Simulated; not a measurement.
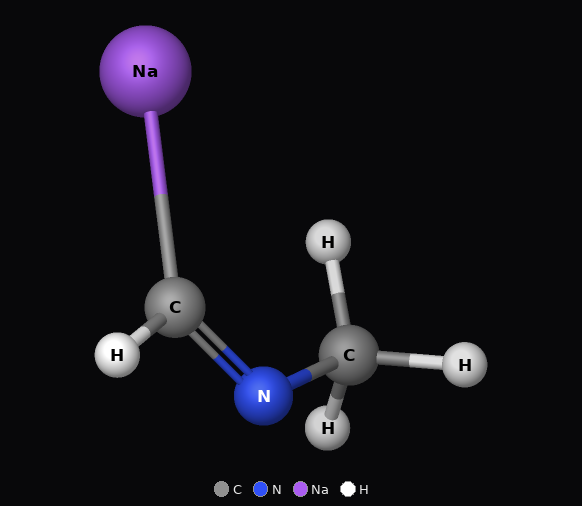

The picture shows a molecular structure as a ball-and-stick model. Multiple sticks mark multiple bonds (one Kekulé form).

Computed geometry: PBE0-D4/def2-TZVP optimisation. No frequency run is at hand to confirm it as a minimum.

What does the picture show?

The molecule is C₂H₄NNa. Its SMILES string is `C/N=[CH]\[Na]`. Among its groups: imine. This geometry has Cs symmetry. Coordination: 1 C tetrahedral; 1 N bent; 1 C trigonal planar.

Timing: the PBE0-D4/def2-TZVP relaxation behind this (8 atoms in its input) needed 23 s of wall time on 2 threads of Intel Xeon Platinum 8488C. The host was shared with other jobs. The program was a development build.
